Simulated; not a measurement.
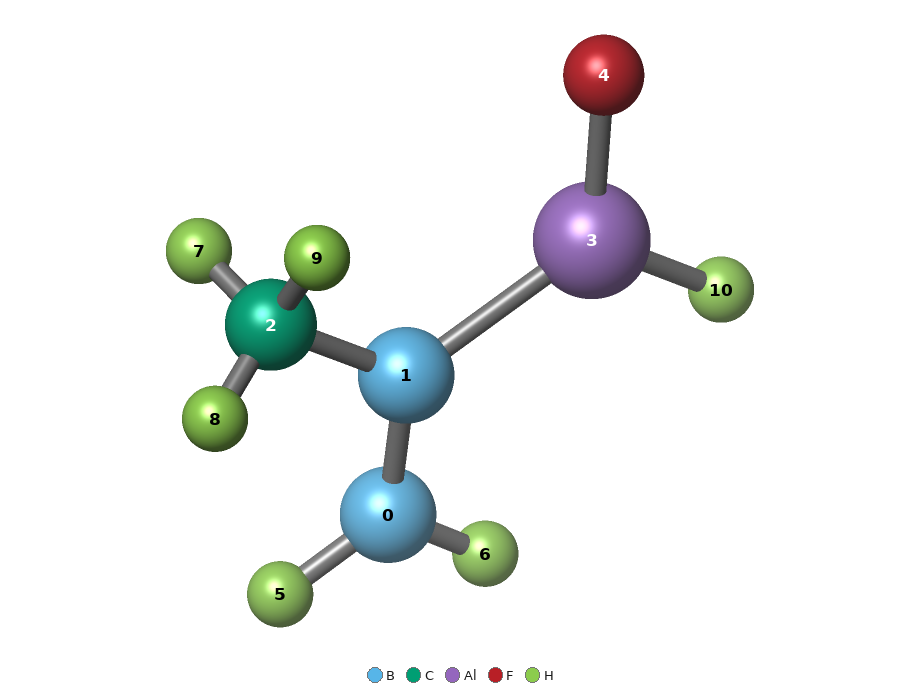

The picture shows the input geometry. Atoms are numbered from 0, in the order of the input.

The calculation was set up as follows.

```yaml
crystal:
  periodic: [false, false, false]
  atoms:
    - {symbol: B, position_ang: [-1.553500, 0.721500, -0.350900]}
    - {symbol: B, position_ang: [-0.095400, 0.143300, -0.067700]}
    - {symbol: C, position_ang: [0.758500, -0.417300, -1.275400]}
    - {symbol: Al, position_ang: [0.565700, -0.167900, 1.887200]}
    - {symbol: F, position_ang: [2.068300, -0.987000, 2.220900]}
    - {symbol: H, position_ang: [-1.990600, 0.888800, -1.474300]}
    - {symbol: H, position_ang: [-2.265300, 1.105400, 0.538800]}
    - {symbol: H, position_ang: [0.542100, -1.453400, -1.473500]}
    - {symbol: H, position_ang: [0.634900, 0.208100, -2.132600]}
    - {symbol: H, position_ang: [1.868000, -0.378500, -0.963800]}
    - {symbol: H, position_ang: [-0.467100, 0.279900, 3.111900]}
basis:
  gaussian: {orbitals: def2-SVP}
hamiltonian: {xc: pbe, dispersion: d4}
relax: {f_tol: 0.03, max_steps: 200}
```

Output (its end):

```
1155 factors; their error is unknown
mean field -11785.57152425 eV, -433.1117649688 hartree, gradient 1.6e-5 eV, S^2 0.000000; 1 other end points of the search recorded, 0 dependent functions left out
the calculation of the forces begins
reference -11785.57156902 eV, -433.1117666140 hartree; 22, 22 occupied and 82, 82 virtual orbitals, 1155 factors
Total energy: -11785.77445779 eV, -433.1192226389 hartree
Atom 0 at    -1.284567     0.807541     0.010169 Å, force     0.014781     0.025478     0.009533 eV/Å
Atom 1 at    -0.220113     0.011381    -0.789466 Å, force    -0.007312    -0.009211    -0.000151 eV/Å
Atom 2 at     0.866618    -0.809835    -1.489722 Å, force     0.012780    -0.003271    -0.002364 eV/Å
Atom 3 at    -0.148167     0.270163     1.713061 Å, force    -0.016850    -0.000020    -0.018899 eV/Å
Atom 4 at     1.517486     0.581899     1.727326 Å, force     0.014268     0.002169     0.005805 eV/Å
Atom 5 at    -0.950800     1.927409     0.433217 Å, force    -0.003374    -0.018882    -0.002989 eV/Å
Atom 6 at    -2.416404     0.411286     0.226587 Å, force    -0.005178    -0.002413     0.000166 eV/Å
Atom 7 at     0.644878    -1.895651    -1.383904 Å, force     0.003758     0.012715    -0.000396 eV/Å
Atom 8 at     0.965084    -0.575871    -2.569649 Å, force    -0.001998    -0.005605     0.014414 eV/Å
Atom 9 at     1.844486    -0.635924    -0.987725 Å, force    -0.012706     0.000538    -0.007339 eV/Å
Atom 10 at    -0.752902    -0.149498     3.130706 Å, force     0.001829    -0.001499     0.002221 eV/Å
Dipole moment:     0.101439    -0.353542    -0.347331 e Å
```

The run behind this (11 atoms in its input) needed 38 s of wall time on 4 threads (processor not recorded). The program was a development build.
